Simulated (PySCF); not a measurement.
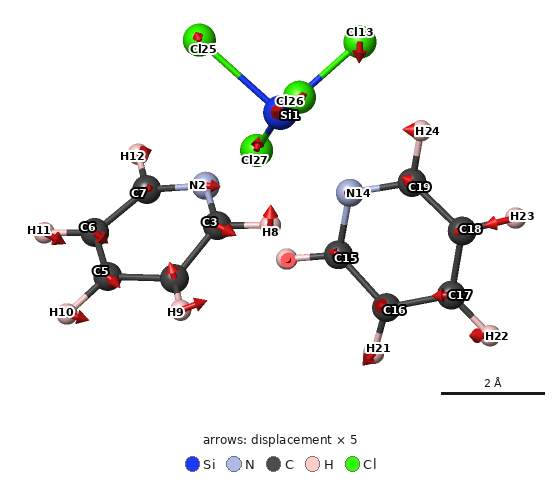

This is a relaxation of C10H10Cl4N2Si. The starting structure is drawn; red arrows show the displacements, 5 times their true length. The two geometries are superimposed by the best rigid fit.

The picture is a ball-and-stick view, seen at a tilt.

The start comes from GFN2-xTB. Its atoms were then displaced at random by about 0.03 Å.

All numbers below come from PySCF 2.14.0, density-fitted response routines, PBE0-D3(BJ)/def2-SVP geometry optimisation, gas phase. 

What did the optimiser do to the structure, and how much energy did it gain?

The largest move after the best rigid fit is that of an H atom, 0.14 Å. Largest moves by element: H 0.14 Å, C 0.09 Å, Cl 0.09 Å, Si 0.08 Å, N 0.06 Å. Near-neighbour distances that change, for instance: Cl–Si 2.115 → 2.191 Å, C–H 1.164 → 1.091 Å, N–Si 2.158 → 2.087 Å, C–C 1.459 → 1.392 Å. Among the angles between lasting bonds that change: C–C–H 128.9° → 119.5°, C–C–H 113.3° → 121.9°, C–C–C 111.1° → 118.8°. The energy falls by 23.0 kcal/mol in 15 geometry steps. Cost: 18 min on 2 threads of Intel(R) Xeon(R) Platinum 8488C, with other jobs on the host.
